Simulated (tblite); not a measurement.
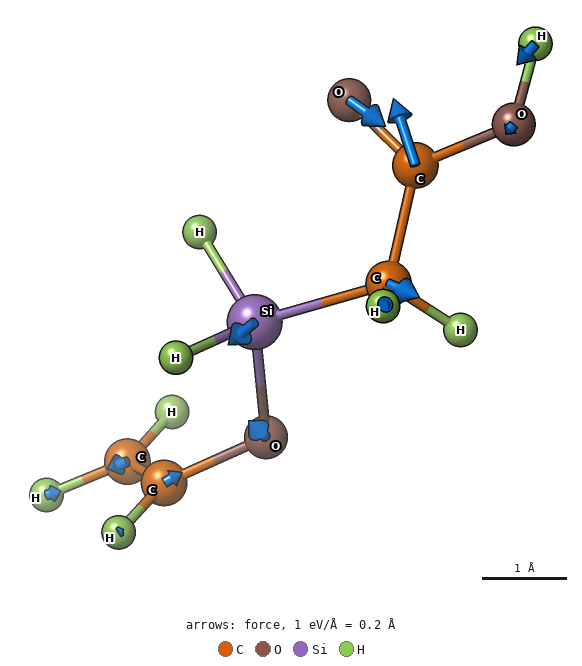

Starting geometry of C4H8O3Si with the computed forces as blue arrows. The picture is a ball-and-stick view, seen from a free direction.

Level of theory: tblite, GFN2-xTB geometry optimisation, gas phase. 

**Is this structure relaxed? If not, where do the atoms go?**

It isn't relaxed: the largest force vector, on a C atom, is 4.51 eV/Å. The final displacements have little in common with the starting forces (cosine between the two patterns 0.11). An H atom moves most after the best rigid fit: 1.65 Å. By element the largest moves are H 1.65 Å, C 0.58 Å, O 0.57 Å, Si 0.56 Å. Some distances before and after: O–Si 1.738 → 1.632 Å, C–O 1.400 → 1.343 Å, C–Si 1.845 → 1.899 Å, C–O 1.253 → 1.206 Å. Among the angles between lasting bonds that change: C–O–Si 114.5° → 131.3°, C–O–H 123.3° → 110.5°, O–Si–C 112.5° → 100.4°. Among other motions, groups turn about C–O by about 105°, C–Si by about 45°, C–C by about 20°. After 165 geometry steps the energy has fallen by 23.0 kcal/mol. Cost: 1.9 s on 1 thread of Arm Neoverse N1 (shared host).
